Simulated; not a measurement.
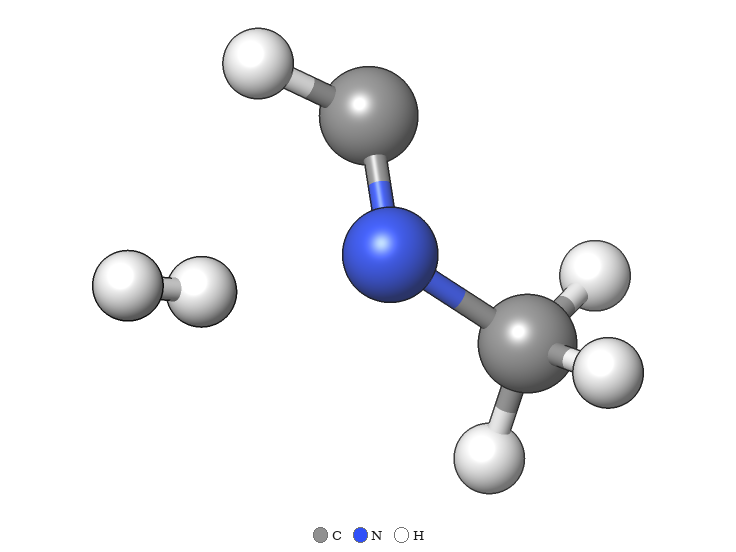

The species has charge −1 and is a spin singlet. The computed structure is the end point of a PBE0-D4/def2-TZVPD optimisation. No frequency run is at hand to confirm it as a minimum. Level of theory: RKS PBE-D4/def2-TZVPPD.

Computed properties:

The species is C₂H₆N⁻.
- dispersion correction: −13.3 kJ/mol

Time and hardware: the PBE-D4/def2-TZVPPD run behind this (9 atoms in its input) took 2 s (wall time) on 2 threads of Arm Neoverse V2. The host was shared, so the time is rough. The program was a development build.
